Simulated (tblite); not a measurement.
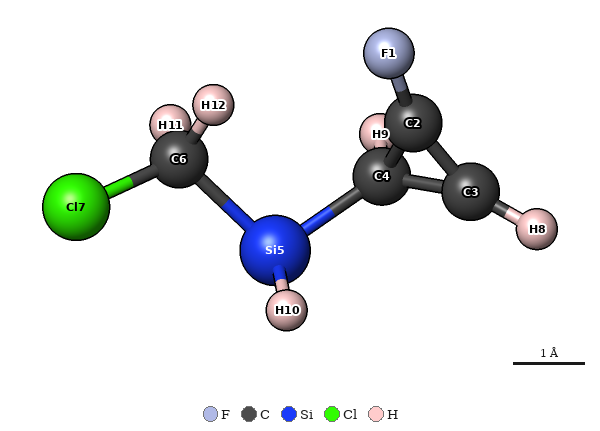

**Figure 1.** The structure as given in the input (ball-and-stick view, seen on its broad side; atoms are numbered from 1 in the order of the input). Bond lengths as drawn: C–C 1.35 to 1.49 Å, C–Cl 1.75 Å, C–F 1.35 Å, C–H 1.09 to 1.12 Å, C–Si 1.88 to 1.90 Å and H–Si 1.46 Å.

C4H5ClFSi: geometry relaxation (part 1 of 2)

- system: C4H5ClFSi, multiplicity 2
- method: GFN2-xTB geometry optimisation, gas phase (tblite 0.8.0)

It belongs to a series of runs on one base structure; here: H removed from Si.

The program's output:
```
step      E/eV     max force
  0    -596.63842    3.023
  1    -596.85651    1.819
  2    -596.93323    1.291
  3    -596.97266    0.446
  4    -596.99613    0.384
  5    -597.01081    0.443
  6    -597.02026    0.232
  7    -597.02471    0.194
  8    -597.02960    0.228
  9    -597.03518    0.295
 10    -597.04102    0.296
 11    -597.04598    0.239
 12    -597.04969    0.161
 13    -597.05220    0.142
 14    -597.05445    0.145
 15    -597.05694    0.185
 16    -597.05963    0.232
 17    -597.06240    0.208
 18    -597.06512    0.171
 19    -597.06769    0.177
 20    -597.07038    0.171
 21    -597.07307    0.206
 22    -597.07507    0.146
 23    -597.07655    0.129
 24    -597.07807    0.141
 25    -597.07992    0.158
 26    -597.08215    0.160
 27    -597.08464    0.154
 28    -597.08710    0.154
 29    -597.08925    0.128
 30    -597.09098    0.111
 31    -597.09215    0.072
 32    -597.09289    0.070
 33    -597.09346    0.071
 34    -597.09401    0.062
 35    -597.09459    0.060
 36    -597.09520    0.074
 37    -597.09579    0.084
 38    -597.09631    0.071
 39    -597.09679    0.055
 40    -597.09726    0.070
 41    -597.09769    0.053
 42    -597.09803    0.050
 43    -597.09829    0.040
 44    -597.09853    0.052
 45    -597.09874    0.055
 46    -597.09890    0.038
 47    -597.09901    0.025
 48    -597.09909    0.029
 49    -597.09917    0.031
 50    -597.09923    0.025
 51    -597.09930    0.022
 52    -597.09939    0.026
 53    -597.09948    0.032
 54    -597.09959    0.033
 55    -597.09969    0.028
 56    -597.09980    0.028
 57    -597.09990    0.029
 58    -597.10000    0.028
 59    -597.10009    0.025
 60    -597.10019    0.027
 61    -597.10032    0.030
 62    -597.10046    0.034
 63    -597.10061    0.036
 64    -597.10076    0.031
 65    -597.10095    0.037
 66    -597.10124    0.047
 67    -597.10158    0.051
 68    -597.10185    0.037
 69    -597.10201    0.030
 70    -597.10213    0.030
 71    -597.10231    0.040
 72    -597.10255    0.047
 73    -597.10280    0.045
 74    -597.10304    0.049
 75    -597.10333    0.065
 76    -597.10383    0.091
 77    -597.10458    0.093
 78    -597.10526    0.097
 79    -597.10546    0.091
 80    -597.10603    0.054
 81    -597.10632    0.048
 82    -597.10687    0.059
 83    -597.10751    0.068
 84    -597.10816    0.051
 85    -597.10847    0.040
 86    -597.10856    0.030
 87    -597.10864    0.025
 88    -597.10868    0.020
 89    -597.10876    0.020
 90    -597.10880    0.016
 91    -597.10882    0.012
 92    -597.10884    0.012
 93    -597.10885    0.013
 94    -597.10887    0.016
 95    -597.10892    0.023
 96    -597.10903    0.033
 97    -597.10923    0.040
 98    -597.10952    0.041
 99    -597.10979    0.036
100    -597.11001    0.036
101    -597.11025    0.042
102    -597.11063    0.054
103    -597.11128    0.076
104    -597.11221    0.091
105    -597.11309    0.079
106    -597.11367    0.101
107    -597.11403    0.073
108    -597.11069    0.554
109    -597.11441    0.083
110    -597.11422    0.172
111    -597.11459    0.032
112    -597.11463    0.012
113    -597.11469    0.007
```

Trajectory as extended XYZ (Å, eV, eV/Å), 18 of the 114 frames kept, from step=0 to step=113:
```
12
Properties=species:S:1:pos:R:3:forces:R:3 step=0 energy=-596.63842
F     0.9100    2.0655   -0.8130    0.5440  -1.2310   0.3870
C     1.3267    0.8141   -0.5157    2.1580  -0.9380   0.7740
C     2.2334   -0.0827   -0.0779   -0.2590   2.9320  -0.6900
C     0.9093   -0.6210   -0.4879   -1.4210  -0.1650  -0.7110
Si   -0.4263   -0.9187    0.8023    0.0360  -0.7310   0.7750
C    -1.9309   -0.0346    0.0631    1.2240   0.0350  -1.2580
Cl   -3.2414    0.1353    1.2093   -0.3200   0.1280  -0.1110
H     3.2418   -0.2378    0.3011   -0.8890  -0.0310  -0.3600
H     0.7452   -1.0609   -1.4836    0.4140  -0.2560   0.2740
H    -0.0753   -0.3989    2.1241    0.0240   0.0380  -0.0450
H    -2.1814   -0.6029   -0.8616   -0.5780   0.5110   0.6260
H    -1.5099    0.9420   -0.2864   -0.9350  -0.2920   0.3390
12
Properties=species:S:1:pos:R:3:forces:R:3 step=7 energy=-597.02471
F     0.9548    2.0402   -0.7891    0.0940   0.0230   0.0150
C     1.3583    0.8147   -0.5251    0.0910   0.0150  -0.0050
C     2.2527   -0.0184   -0.1077   -0.0060   0.0670  -0.0020
C     0.8814   -0.5975   -0.4952    0.1390  -0.0230   0.0550
Si   -0.4069   -0.9851    0.8383   -0.0790   0.1670  -0.0580
C    -1.8806   -0.0526    0.0370   -0.1040   0.0060  -0.0240
Cl   -3.2440    0.1430    1.1631   -0.1360  -0.0250   0.1210
H     3.2144   -0.2444    0.2801   -0.0180   0.0120  -0.0770
H     0.8009   -1.0973   -1.4582    0.0840  -0.1260   0.0050
H    -0.0689   -0.3933    2.1377   -0.0150  -0.0670  -0.0520
H    -2.2672   -0.5676   -0.8409   -0.0480   0.0090  -0.0120
H    -1.5937    0.9576   -0.2661   -0.0010  -0.0590   0.0330
12
Properties=species:S:1:pos:R:3:forces:R:3 step=13 energy=-597.05220
F     1.0087    2.0617   -0.7847   -0.0090  -0.0030  -0.0860
C     1.3848    0.8221   -0.5487    0.0960   0.0670  -0.0380
C     2.2727   -0.0007   -0.1051    0.0560  -0.0990   0.0850
C     0.9102   -0.5935   -0.4894   -0.0820  -0.0700  -0.0050
Si   -0.4233   -0.9541    0.8118   -0.0020  -0.0610  -0.0050
C    -1.9331   -0.0539    0.0414    0.0160   0.0450  -0.0440
Cl   -3.2891    0.1280    1.1879    0.0200  -0.0430   0.0230
H     3.2389   -0.2436    0.2517    0.0720   0.0330   0.0280
H     0.8668   -1.1524   -1.4258   -0.0030   0.0950   0.0000
H    -0.0747   -0.4150    2.1275   -0.0410   0.0050  -0.0340
H    -2.3275   -0.5549   -0.8433   -0.0070   0.0180   0.0730
H    -1.6331    0.9556   -0.2492   -0.1160   0.0140   0.0040
12
Properties=species:S:1:pos:R:3:forces:R:3 step=20 energy=-597.07038
F     1.0714    2.0480   -0.8451    0.0600   0.0140  -0.0480
C     1.4477    0.8185   -0.5620   -0.1460   0.0220   0.0200
C     2.3019   -0.0127   -0.0712    0.1140   0.0470  -0.0340
C     0.9394   -0.5874   -0.4796   -0.1390   0.0020  -0.1000
Si   -0.4424   -0.9417    0.7746    0.0680   0.0160  -0.0090
C    -1.9738   -0.0411    0.0482   -0.0480   0.0190  -0.0360
Cl   -3.3060    0.0792    1.2349    0.0560  -0.0470   0.0330
H     3.2844   -0.2301    0.2552    0.0530  -0.0840   0.1140
H     0.9056   -1.1399   -1.4197    0.0200  -0.0030   0.0110
H    -0.1121   -0.4305    2.1010   -0.0180   0.0220   0.0520
H    -2.3849   -0.5468   -0.8235   -0.0120   0.0070  -0.0190
H    -1.7299    0.9837   -0.2387   -0.0080  -0.0150   0.0150
12
Properties=species:S:1:pos:R:3:forces:R:3 step=27 energy=-597.08464
F     1.1543    2.0532   -0.9271    0.0840  -0.0360   0.0480
C     1.4870    0.8293   -0.5677   -0.0070  -0.0980  -0.1180
C     2.3280   -0.0165   -0.0734   -0.0960   0.0650   0.0600
C     0.9485   -0.5658   -0.4977    0.0670   0.0370   0.0320
Si   -0.4468   -0.9129    0.7494    0.0920   0.0200  -0.0720
C    -2.0061   -0.0387    0.0450   -0.0170  -0.0170   0.0630
Cl   -3.2803    0.0016    1.3016    0.0160  -0.0220  -0.0170
H     3.2854   -0.2565    0.3212   -0.1130  -0.0030  -0.0090
H     0.9373   -1.1320   -1.4317   -0.0500   0.0510   0.0510
H    -0.1570   -0.4272    2.0988   -0.0010   0.0140  -0.0510
H    -2.4380   -0.5351   -0.8212    0.0010  -0.0220   0.0020
H    -1.8112    1.0000   -0.2231    0.0250   0.0150   0.0110
12
Properties=species:S:1:pos:R:3:forces:R:3 step=33 energy=-597.09346
F     1.2395    2.0658   -0.9767    0.0260   0.0070  -0.0180
C     1.5245    0.8335   -0.6111    0.0240   0.0200   0.0640
C     2.3251   -0.0113   -0.0540   -0.0330  -0.0330  -0.0150
C     0.9534   -0.5440   -0.5134    0.0310   0.0220  -0.0120
Si   -0.4420   -0.8885    0.7209   -0.0340  -0.0200  -0.0060
C    -2.0275   -0.0419    0.0511   -0.0070  -0.0090   0.0230
Cl   -3.2578   -0.0648    1.3476   -0.0350   0.0050  -0.0060
H     3.2559   -0.2805    0.3776   -0.0280   0.0260   0.0030
H     0.9504   -1.1269   -1.4332   -0.0030  -0.0330  -0.0370
H    -0.1850   -0.4167    2.0790    0.0460   0.0260  -0.0150
H    -2.4731   -0.5313   -0.8117    0.0120  -0.0270  -0.0010
H    -1.8623    1.0058   -0.2020    0.0010   0.0170   0.0180
12
Properties=species:S:1:pos:R:3:forces:R:3 step=40 energy=-597.09726
F     1.3053    2.0729   -1.0084   -0.0280   0.0170  -0.0030
C     1.5403    0.8396   -0.6130    0.0160  -0.0080  -0.0240
C     2.3156   -0.0201   -0.0452    0.0130   0.0190   0.0140
C     0.9490   -0.5325   -0.5323    0.0170  -0.0170   0.0140
Si   -0.4425   -0.8834    0.7035   -0.0590   0.0240   0.0280
C    -2.0450   -0.0466    0.0636    0.0110  -0.0140  -0.0050
Cl   -3.2715   -0.0959    1.3635   -0.0090  -0.0050  -0.0190
H     3.2306   -0.2848    0.4179    0.0250  -0.0340   0.0230
H     0.9588   -1.1240   -1.4470   -0.0030   0.0120  -0.0440
H    -0.1641   -0.3940    2.0513    0.0430   0.0110   0.0080
H    -2.4832   -0.5387   -0.8022   -0.0120   0.0220   0.0060
H    -1.8921    1.0068   -0.1776   -0.0150  -0.0260   0.0030
12
Properties=species:S:1:pos:R:3:forces:R:3 step=47 energy=-597.09901
F     1.3175    2.0718   -1.0160   -0.0050   0.0020   0.0090
C     1.5495    0.8387   -0.6168   -0.0110   0.0050   0.0060
C     2.3152   -0.0228   -0.0383    0.0100  -0.0150  -0.0070
C     0.9498   -0.5297   -0.5384   -0.0190  -0.0030   0.0030
Si   -0.4431   -0.8752    0.7029    0.0000   0.0240  -0.0060
C    -2.0548   -0.0512    0.0681    0.0170   0.0030  -0.0060
Cl   -3.2880   -0.1087    1.3613    0.0040  -0.0120  -0.0070
H     3.2215   -0.2971    0.4380    0.0060  -0.0080  -0.0030
H     0.9598   -1.1146   -1.4587    0.0040  -0.0020   0.0200
H    -0.1308   -0.3768    2.0421    0.0010   0.0060  -0.0210
H    -2.4904   -0.5384   -0.8021    0.0090   0.0040   0.0130
H    -1.9051    1.0033   -0.1682   -0.0160  -0.0040   0.0000
12
Properties=species:S:1:pos:R:3:forces:R:3 step=53 energy=-597.09948
F     1.3211    2.0714   -1.0146    0.0110  -0.0010   0.0140
C     1.5545    0.8385   -0.6154   -0.0080  -0.0060  -0.0090
C     2.3180   -0.0263   -0.0385    0.0030  -0.0030   0.0090
C     0.9507   -0.5280   -0.5385   -0.0060  -0.0100  -0.0110
Si   -0.4443   -0.8652    0.6998    0.0270  -0.0170   0.0060
C    -2.0581   -0.0491    0.0685   -0.0120   0.0060  -0.0100
Cl   -3.2904   -0.1230    1.3610   -0.0090  -0.0060   0.0160
H     3.2212   -0.3063    0.4410    0.0000   0.0040  -0.0120
H     0.9609   -1.1156   -1.4566   -0.0010   0.0060  -0.0010
H    -0.1210   -0.3651    2.0336   -0.0060   0.0210   0.0170
H    -2.4909   -0.5389   -0.8005    0.0050  -0.0050  -0.0200
H    -1.9205    1.0070   -0.1659   -0.0040   0.0110   0.0000
12
Properties=species:S:1:pos:R:3:forces:R:3 step=60 energy=-597.10019
F     1.3200    2.0724   -0.9940    0.0060  -0.0160   0.0020
C     1.5532    0.8335   -0.6125    0.0150  -0.0020   0.0060
C     2.3165   -0.0348   -0.0401    0.0060   0.0060  -0.0130
C     0.9478   -0.5326   -0.5405    0.0140   0.0130   0.0020
Si   -0.4412   -0.8550    0.7073   -0.0030  -0.0050  -0.0050
C    -2.0571   -0.0479    0.0662   -0.0210   0.0010   0.0170
Cl   -3.2941   -0.1412    1.3562    0.0070  -0.0070  -0.0230
H     3.2229   -0.3172    0.4323   -0.0080   0.0000  -0.0100
H     0.9545   -1.1173   -1.4602   -0.0100   0.0080   0.0040
H    -0.1092   -0.3317    2.0309   -0.0140   0.0150   0.0070
H    -2.4778   -0.5404   -0.8080   -0.0060  -0.0010   0.0050
H    -1.9344    1.0115   -0.1637    0.0140  -0.0120   0.0090
```

The GFN2-xTB geometry optimisation behind this (12 atoms in its input) took 0.74 s (wall time) on one thread of Arm Neoverse V1, with a peak memory of 0.18 GiB. The host was shared with other jobs.
